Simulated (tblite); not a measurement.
## Molecular dynamics of CH5ClGeS (part 1 of 2)

The run: molecular dynamics of CH5ClGeS, SMILES [CH3][GeH]([SH])[Cl]. Method and program: GFN1-xTB, R-SCC (tblite 0.8.0).

The geometry was optimised with GFN1-xTB.

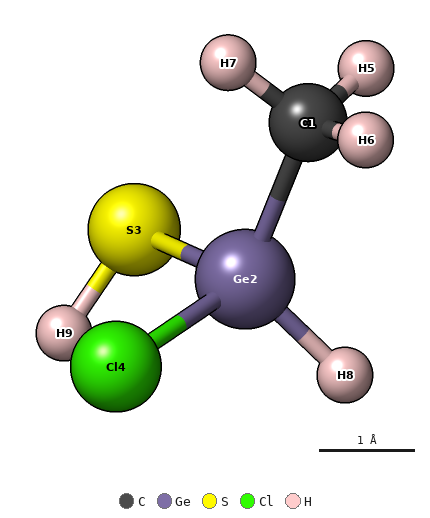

Figure 1. The starting structure (ball-and-stick view, seen at a tilt; atoms are numbered from 1 in the order of the input). Sticks mark near contacts.

The input (calc.py)
```python
import json
import numpy as np
from ase.io import read
from tblite.ase import TBLite
from ase.units import kcal, mol as mol_
from ase.units import Debye
from ase import units
from ase.md.velocitydistribution import MaxwellBoltzmannDistribution, Stationary, ZeroRotation
from ase.md.langevin import Langevin

mol = read("geom.xyz")
start = mol.get_positions()

mol.calc = TBLite(method="GFN1-xTB", verbosity=0)
MaxwellBoltzmannDistribution(mol, temperature_K=400, rng=np.random.default_rng(486))
Stationary(mol)
ZeroRotation(mol)
dyn = Langevin(mol, timestep=0.5 * units.fs, temperature_K=200, friction=0.002 / units.fs, fixcm=False, rng=np.random.default_rng(486), trajectory="md.traj", logfile="-", loginterval=20)
dyn.run(600)
print(f"Potential energy: {mol.get_potential_energy() / (kcal / mol_):.6f} kcal/mol")
print(f"Dipole: {np.linalg.norm(mol.get_dipole_moment()) / Debye:.4f} D")
for a, q in zip(mol, mol.get_charges()):
    print(f"{a.symbol}{a.index + 1} {q:+.4f}")
print("Final positions (angstrom):")
for a in mol:
    print(f"{a.symbol:<2} {a.x:12.6f} {a.y:12.6f} {a.z:12.6f}")
json.dump(dict(energy=mol.get_potential_energy(), forces=mol.get_forces().tolist(), dipole=mol.get_dipole_moment().tolist(), charges=mol.get_charges().tolist(),
               symbols=mol.get_chemical_symbols(), start=start.tolist(), final=mol.positions.tolist()), open("results.json", "w"))
```

File geom.xyz
```
9

C     -0.860280     0.947153    -0.555491
Ge     0.004550    -0.558665     0.323294
S      1.903943     0.130119     1.130466
Cl     0.462296    -2.040297    -1.182400
H     -1.021345     1.777517     0.131755
H     -1.827447     0.678861    -0.981210
H     -0.228130     1.309485    -1.368659
H     -0.851201    -1.249680     1.313353
H      2.506213    -1.040794     1.171793
```

Run as:
```bash
python calc.py
```

Output
```
Time[ps]      Etot[eV]     Epot[eV]     Ekin[eV]    T[K]
0.0000        -394.7106    -395.1842       0.4736   407.1
0.0100        -394.6729    -394.9076       0.2347   201.8
0.0200        -394.6808    -395.0069       0.3260   280.3
0.0300        -394.7111    -394.9388       0.2277   195.7
0.0400        -394.7208    -394.8894       0.1686   145.0
0.0500        -394.7248    -394.9923       0.2675   229.9
0.0600        -394.6908    -394.8788       0.1880   161.6
0.0700        -394.6736    -394.9928       0.3192   274.4
0.0800        -394.6799    -394.9407       0.2608   224.2
0.0900        -394.6902    -394.9998       0.3097   266.2
0.1000        -394.7214    -394.9592       0.2378   204.4
0.1100        -394.7071    -395.0500       0.3429   294.8
0.1200        -394.7149    -395.0174       0.3025   260.0
0.1300        -394.6647    -394.9607       0.2960   254.4
0.1400        -394.6559    -394.9693       0.3135   269.4
0.1500        -394.6280    -394.8255       0.1976   169.8
0.1600        -394.6413    -394.8578       0.2165   186.1
0.1700        -394.6590    -394.9888       0.3297   283.4
0.1800        -394.6649    -394.8786       0.2137   183.7
0.1900        -394.6651    -395.0223       0.3573   307.1
0.2000        -394.7105    -395.0090       0.2985   256.6
0.2100        -394.7127    -394.9912       0.2785   239.4
0.2200        -394.7296    -395.0812       0.3516   302.2
0.2300        -394.7159    -394.9626       0.2466   212.0
0.2400        -394.7167    -394.9080       0.1913   164.4
0.2500        -394.6838    -394.9196       0.2358   202.7
0.2600        -394.7068    -394.9201       0.2133   183.3
0.2700        -394.7058    -394.9561       0.2503   215.1
0.2800        -394.6826    -394.9884       0.3059   262.9
0.2900        -394.6946    -394.9002       0.2056   176.7
0.3000        -394.6914    -394.9400       0.2486   213.7
Potential energy: -9107.533299 kcal/mol
Dipole: 2.4443 D
C1 -0.1658
Ge2 +0.3090
S3 -0.1836
Cl4 -0.2135
H5 +0.0499
H6 +0.0462
H7 +0.0562
H8 -0.0513
H9 +0.1528
Final positions (angstrom):
C     -0.895959     0.711605    -0.782834
Ge    -0.057510    -0.598213     0.305048
S      1.856746     0.159504     1.066302
Cl     0.307829    -2.261116    -1.153261
H     -0.346346     1.655709    -0.749176
H     -1.968960     0.813513    -0.527495
H     -0.790975     0.535165    -1.818863
H     -0.803206    -1.174111     1.424130
H      2.286698    -1.026480     1.427259
```

Trajectory as extended XYZ (Å, eV, eV/Å), 31 frames, from step=0 to step=600
```
9
Properties=species:S:1:pos:R:3:forces:R:3 step=0 time_fs=0.0 energy=-395.18422 temperature=407.1
C    -0.8603    0.9472   -0.5555   -0.0016   0.0036  -0.0013
Ge    0.0046   -0.5587    0.3233    0.0000  -0.0002   0.0000
S     1.9039    0.1301    1.1305    0.0010  -0.0035   0.0003
Cl    0.4623   -2.0403   -1.1824   -0.0001   0.0005   0.0006
H    -1.0213    1.7775    0.1318    0.0011  -0.0047  -0.0047
H    -1.8275    0.6789   -0.9812    0.0037   0.0018   0.0020
H    -0.2281    1.3095   -1.3687   -0.0031  -0.0006   0.0035
H    -0.8512   -1.2497    1.3134    0.0000  -0.0001  -0.0002
H     2.5062   -1.0408    1.1718   -0.0011   0.0033  -0.0003
9
Properties=species:S:1:pos:R:3:forces:R:3 step=20 time_fs=10.0 energy=-394.90759 temperature=201.8
C    -0.8199    0.8702   -0.5504   -0.2344   1.1673  -0.8121
Ge    0.0114   -0.5418    0.3270    0.6659  -1.6245   0.4671
S     1.8817    0.1452    1.1486   -0.2005   1.6181   0.0939
Cl    0.4354   -2.0562   -1.2090   -0.0370   0.2346   0.3897
H    -1.1641    1.5932    0.1612   -0.1772   0.5700   0.4365
H    -1.6674    0.6609   -1.1873   -0.0585  -0.2152  -0.2618
H    -0.0201    1.3481   -1.1313   -0.3228   0.0526  -0.1371
H    -0.6152   -1.1775    1.4859   -0.5684  -0.3401  -0.0353
H     2.4471   -0.9655    0.9681    0.9328  -1.4629  -0.1409
9
Properties=species:S:1:pos:R:3:forces:R:3 step=40 time_fs=20.0 energy=-395.00685 temperature=280.3
C    -0.8224    0.8914   -0.5783    1.1090   0.2380  -0.6137
Ge    0.0214   -0.5471    0.3347   -0.1810  -1.4349   0.4879
S     1.8766    0.1698    1.1640    0.4053   0.1154  -0.0543
Cl    0.4111   -2.0665   -1.2265    0.0302   0.3675   0.4857
H    -1.3407    1.5042    0.1131   -0.7309   0.6746   0.3654
H    -1.4201    0.5694   -1.4048   -0.6430  -0.0804  -0.2576
H    -0.0010    1.4839   -1.0176   -0.2797  -0.0278   0.1577
H    -0.7207   -1.2635    1.4517    0.0848   0.2476  -0.6436
H     2.5414   -0.9166    0.8576    0.2054  -0.1001   0.0726
9
Properties=species:S:1:pos:R:3:forces:R:3 step=60 time_fs=30.0 energy=-394.93883 temperature=195.7
C    -0.8365    0.9495   -0.6266    0.5372  -0.3218   0.2725
Ge    0.0329   -0.5691    0.3449   -0.3391   0.4907  -1.1359
S     1.8901    0.1984    1.1744    0.8718  -1.1069  -0.3761
Cl    0.3921   -2.0719   -1.2306    0.1939   0.3743   0.3267
H    -1.6469    1.4548   -0.1350   -0.1434   0.3384   0.8043
H    -1.3530    0.5682   -1.4877    0.1808  -0.2751  -0.7539
H    -0.0894    1.7058   -0.9179   -0.2738  -0.3380  -0.0079
H    -0.9070   -1.3146    1.1748   -0.0901  -0.0799   0.4840
H     2.7525   -0.8166    0.8054   -0.9372   0.9183   0.3864
9
Properties=species:S:1:pos:R:3:forces:R:3 step=80 time_fs=40.0 energy=-394.88941 temperature=145.0
C    -0.8674    0.9660   -0.6499    1.1854  -0.1294   0.3422
Ge    0.0362   -0.5860    0.3418   -0.3545   1.1945  -1.0942
S     1.8999    0.2190    1.1832    0.3313  -0.8197  -0.3602
Cl    0.3783   -2.0660   -1.2241    0.2545   0.2272   0.2166
H    -1.7504    1.3866   -0.1655   -0.0175  -0.2619  -0.1445
H    -1.0824    0.5684   -1.6324   -0.5290  -0.0493  -0.1648
H    -0.1901    1.8247   -0.8646   -0.1801  -0.5628   0.4417
H    -0.9581   -1.2852    1.1545    0.0269  -0.0776   0.4931
H     2.8000   -0.7068    0.7668   -0.7170   0.4790   0.2702
9
Properties=species:S:1:pos:R:3:forces:R:3 step=100 time_fs=50.0 energy=-394.99228 temperature=229.9
C    -0.8595    0.9220   -0.6620   -0.1946  -0.4498   0.7183
Ge    0.0293   -0.5908    0.3267   -0.4857   0.7959   0.3574
S     1.9013    0.2347    1.1912   -0.8911   0.1457  -0.1177
Cl    0.3730   -2.0533   -1.2056    0.2281  -0.1049   0.1170
H    -1.8548    1.1754   -0.2339    0.6825   0.0325  -0.1588
H    -1.0518    0.6252   -1.6963    0.2354   0.1717   0.1060
H    -0.1847    1.7920   -0.6076   -0.4602  -0.2581  -0.1785
H    -0.8264   -1.2223    1.4221    0.4083   0.2321  -0.6031
H     2.6974   -0.6627    0.7191    0.4773  -0.5650  -0.2407
9
Properties=species:S:1:pos:R:3:forces:R:3 step=120 time_fs=60.0 energy=-394.87882 temperature=161.6
C    -0.8429    0.8357   -0.6412   -1.1623   1.2475   0.0034
Ge    0.0167   -0.5829    0.3131    0.9261   0.5371   0.5375
S     1.8899    0.2374    1.1892   -1.0312   0.7593   0.0147
Cl    0.3790   -2.0428   -1.1795    0.2559  -0.4591  -0.1045
H    -1.8804    1.0098   -0.2538    0.6139  -0.1855  -0.4741
H    -0.8948    0.7409   -1.7382   -0.0146  -0.2539   0.4748
H    -0.3310    1.7907   -0.4571    0.0142  -0.2168   0.0132
H    -0.5967   -1.1178    1.5197   -0.6339  -0.3831   0.0399
H     2.6085   -0.6753    0.6869    1.0318  -1.0456  -0.5050
9
Properties=species:S:1:pos:R:3:forces:R:3 step=140 time_fs=70.0 energy=-394.99280 temperature=274.4
C    -0.8635    0.8067   -0.6050   -1.3473   0.4806  -1.0423
Ge    0.0119   -0.5735    0.3109    0.7115  -0.5865   1.3785
S     1.8738    0.2287    1.1698    0.1215  -0.3472  -0.4121
Cl    0.3889   -2.0435   -1.1624    0.2969  -0.5071  -0.2814
H    -1.9614    0.8362   -0.4006    0.7365   0.0792  -0.3250
H    -0.6954    0.6545   -1.6931   -0.2863   0.2652   0.5814
H    -0.4397    1.7540   -0.3279    0.0414   0.5516   0.0347
H    -0.7363   -1.2016    1.4224   -0.1275  -0.1060  -0.0864
H     2.6890   -0.7035    0.6903   -0.1468   0.1702   0.1526
9
Properties=species:S:1:pos:R:3:forces:R:3 step=160 time_fs=80.0 energy=-394.94072 temperature=224.2
C    -0.9283    0.8505   -0.6085   -0.0944  -1.3106  -1.4792
Ge    0.0147   -0.5704    0.3243   -1.0493  -0.4718   0.4164
S     1.8578    0.2143    1.1394    1.0619  -0.8197  -0.2597
Cl    0.4057   -2.0602   -1.1510    0.3537  -0.2803  -0.3705
H    -2.0181    0.7408   -0.6430    0.1791   0.1415   0.2991
H    -0.6166    0.7216   -1.6780   -0.1184   0.4270   0.7186
H    -0.6390    1.8060   -0.2653    0.1098   1.0668   0.2550
H    -0.9653   -1.3471    1.1909    0.6028   0.4173   0.0525
H     2.7673   -0.7519    0.7542   -1.0453   0.8299   0.3678
9
Properties=species:S:1:pos:R:3:forces:R:3 step=180 time_fs=90.0 energy=-394.99984 temperature=266.2
C    -0.9819    0.9032   -0.6443    0.5850  -1.1376  -0.2789
Ge    0.0068   -0.5709    0.3415   -0.8161   0.8343  -1.2695
S     1.8545    0.2026    1.1119    0.7419  -0.3349   0.0569
Cl    0.4348   -2.0851   -1.1472    0.1434   0.0775  -0.0055
H    -2.0494    0.7099   -0.6772   -0.1282  -0.3296  -0.3468
H    -0.5634    1.0229   -1.6605   -0.3286  -0.3554   0.2772
H    -0.9306    1.8777   -0.2379    0.4077   0.9820   0.8628
H    -0.9088   -1.2844    1.2130   -0.2114  -0.1704   0.5729
H     2.6325   -0.8619    0.8638   -0.3937   0.4341   0.1308
9
Properties=species:S:1:pos:R:3:forces:R:3 step=200 time_fs=100.0 energy=-394.95922 temperature=204.4
C    -1.0171    0.9353   -0.6441    1.0056  -1.9739   0.0232
Ge   -0.0129   -0.5615    0.3472   -0.7956   0.6491  -0.9291
S     1.8614    0.1895    1.0895   -0.1210   1.0854   0.1178
Cl    0.4653   -2.1062   -1.1390   -0.1419   0.2841   0.3935
H    -1.9939    0.5543   -0.8589   -0.8414   0.0101   0.1543
H    -0.6153    1.1605   -1.6345    0.4233   0.0860   0.2863
H    -1.0433    1.7865   -0.0140   -0.1571   0.8442   0.3498
H    -0.7774   -1.1752    1.4710   -0.0544  -0.0114  -0.3554
H     2.4413   -0.9401    0.9682    0.6824  -0.9737  -0.0404
9
Properties=species:S:1:pos:R:3:forces:R:3 step=220 time_fs=110.0 energy=-395.05002 temperature=294.8
C    -1.0282    0.8782   -0.6031    0.7841   0.1367   1.1011
Ge   -0.0398   -0.5464    0.3356   -0.0823  -0.1413  -0.1458
S     1.8745    0.1810    1.0656   -0.3479   0.9216  -0.1147
Cl    0.4965   -2.1188   -1.1209   -0.2697   0.3607   0.4308
H    -2.0137    0.5938   -0.8889   -0.5585  -0.3468  -0.6539
H    -0.4324    1.3076   -1.4025   -0.1283  -0.1919  -0.3095
H    -1.1906    1.6906    0.1055    0.1117   0.1151   0.1507
H    -0.7578   -1.1446    1.5101   -0.0241  -0.0252  -0.5050
H     2.3961   -0.9905    1.0761    0.5150  -0.8288   0.0462
9
Properties=species:S:1:pos:R:3:forces:R:3 step=240 time_fs=120.0 energy=-395.01741 temperature=260.0
C    -1.0271    0.8247   -0.5231   -0.1362   1.5922  -0.4213
Ge   -0.0653   -0.5368    0.3154    1.4135  -1.4044   0.4610
S     1.8943    0.1754    1.0313   -0.2420  -0.3771   0.0470
Cl    0.5245   -2.1222   -1.0889   -0.2486   0.2411   0.0974
H    -1.8815    0.5592   -1.1156   -0.6466  -0.3667   0.0874
H    -0.3801    1.2928   -1.2553    0.3480   0.3840  -0.1279
H    -1.3029    1.6000    0.2123   -0.0525  -0.2664  -0.3764
H    -0.8657   -1.2229    1.3236   -0.1471  -0.2544   0.3715
H     2.4615   -1.0180    1.2577   -0.2884   0.4517  -0.1388
9
Properties=species:S:1:pos:R:3:forces:R:3 step=260 time_fs=130.0 energy=-394.96073 temperature=254.4
C    -1.0395    0.8574   -0.5116   -0.4656   0.9901   0.4977
Ge   -0.0750   -0.5485    0.3021    0.9953  -1.2205   1.1375
S     1.9006    0.1619    0.9927   -0.0982  -0.6962   0.4367
Cl    0.5482   -2.1213   -1.0518   -0.1896  -0.0278  -0.3415
H    -1.7881    0.3986   -1.1499   -0.1426   0.3583  -0.2047
H    -0.3227    1.4489   -1.0791   -0.2953   0.1805  -0.2344
H    -1.5392    1.5266    0.2497    0.4556  -0.6800  -0.8933
H    -0.9176   -1.3352    1.2603    0.2558   0.2772   0.0170
H     2.4572   -1.0053    1.4313   -0.5155   0.8185  -0.4148
9
Properties=species:S:1:pos:R:3:forces:R:3 step=280 time_fs=140.0 energy=-394.96934 temperature=269.4
C    -1.0547    0.9351   -0.5257   -1.4780  -0.2636   0.5376
Ge   -0.0721   -0.5740    0.2968    0.3069   0.7191   0.4287
S     1.8971    0.1451    0.9511   -0.2169  -0.0079   0.3649
Cl    0.5683   -2.1195   -1.0190   -0.2173  -0.4036  -0.6120
H    -1.7270    0.5243   -1.3070    0.3829   0.2194   0.2403
H    -0.4575    1.7173   -0.9844    0.2102  -0.0659   0.0729
H    -1.7756    1.4319    0.2128    1.0860  -0.5886  -0.7939
H    -0.8438   -1.2862    1.3441   -0.0190   0.1635  -0.0451
H     2.3111   -0.9921    1.5038   -0.0548   0.2277  -0.1934
9
Properties=species:S:1:pos:R:3:forces:R:3 step=300 time_fs=150.0 energy=-394.82554 temperature=169.8
C    -1.0910    0.9722   -0.5501    0.0939  -0.2472   0.7638
Ge   -0.0612   -0.5922    0.2919   -0.2526   1.8036  -0.3600
S     1.8845    0.1370    0.9233   -0.2029   1.2450  -0.0990
Cl    0.5833   -2.1283   -1.0038   -0.2788  -0.6370  -0.6059
H    -1.5610    0.7158   -1.5133   -0.1664  -0.0528   0.5943
H    -0.4424    1.8294   -0.7909    0.0378  -0.3505   0.2621
H    -1.8377    1.3494    0.2240    0.6728  -0.5174  -1.1864
H    -0.7992   -1.1199    1.4289   -0.3371  -0.3435   0.2273
H     2.1997   -0.9808    1.4627    0.4335  -0.9001   0.4039
```

The tblite run behind this (9 atoms in its input) took 2.7 s on one thread of Arm Neoverse V2. The host was shared with other jobs, which can slow a run.
